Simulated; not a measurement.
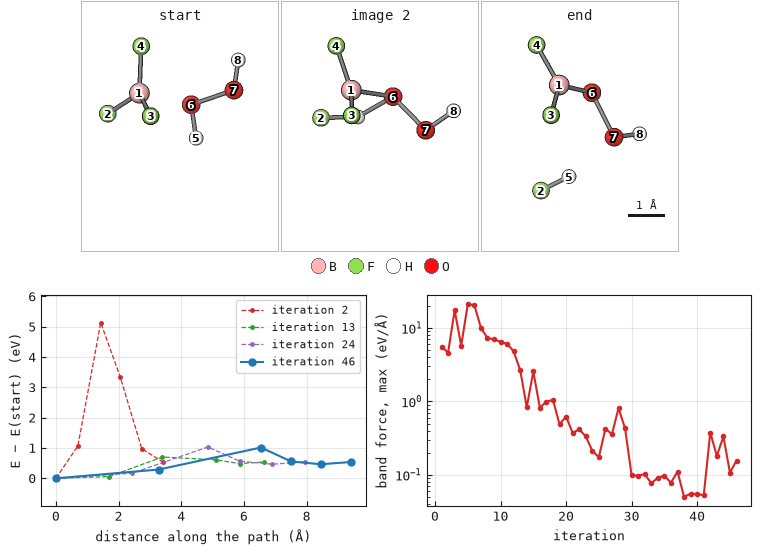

A nudged-elastic-band calculation for BH$_{2}$O$_{2}$F$_{3}$. Images are numbered from 0 (start) to 5 (end). The plot follows the band through its iterations. A ball-and-stick model, seen at a tilt.

Computed with RKS PBE0-D4/def2-SVP.

Input
```yaml
crystal:
  periodic: [false, false, false]
  atoms:
    - {symbol: B, position_ang: [-0.768560, -0.280110, -0.716537]}
    - {symbol: F, position_ang: [-0.446645, 0.095433, -1.963811]}
    - {symbol: F, position_ang: [-0.680585, -1.584140, -0.433987]}
    - {symbol: F, position_ang: [-1.687834, 0.436150, -0.061594]}
    - {symbol: H, position_ang: [1.542077, -0.048909, -0.248135]}
    - {symbol: O, position_ang: [0.749736, 0.391392, 0.093356]}
    - {symbol: O, position_ang: [0.809322, 0.079831, 1.478638]}
    - {symbol: H, position_ang: [0.482491, 0.910353, 1.851868]}
basis:
  gaussian: {orbitals: def2-SVP}
hamiltonian: {xc: pbe0, dispersion: d4}
neb:
  images: 4
  climbing: immediate
  max_iterations: 60
  initial_path: idpp
  final_atoms:
    - {symbol: B, position_ang: [-1.312145, -0.110247, 0.077843]}
    - {symbol: F, position_ang: [1.576604, 0.002608, -1.765811]}
    - {symbol: F, position_ang: [-1.108829, -1.342884, -0.310299]}
    - {symbol: F, position_ang: [-2.471411, 0.479531, -0.091321]}
    - {symbol: H, position_ang: [1.456526, -0.100761, -0.845817]}
    - {symbol: O, position_ang: [-0.351985, 0.646485, 0.695739]}
    - {symbol: O, position_ang: [0.866262, -0.080379, 0.819100]}
    - {symbol: H, position_ang: [1.344978, 0.505646, 1.420367]}
```

Command:
```bash
dft run in.yaml --threads 4 --pin off --events-out ev --progress --plain --max-ram 9574MiB
```

### Did the band converge, and can the barrier be trusted?

The result isn't final. The run hit its time limit after 46 iterations, unconverged. The largest component of the band force went from 5.6 to 0.16 eV/Å. The barrier read from it is provisional, though the highest image hardly moved in the last two iterations. The largest force component is 0.23 eV/Å at the start and 0.27 eV/Å at the end; unless such forces sit on atoms held in place, that end is no minimum, and the barrier measured from it can be far off. The first iteration put the highest image at 6.54 eV. Relative to the start the highest point is image 2 at +1.02 eV and the end lies at +0.54 eV, but the profile dips to +0.46 eV at image 4 on the way, so there may be an intermediate minimum, or an end is no minimum.

Cost: 8.7 min on 4 threads of Intel Xeon @ 2.50GHz (shared host).
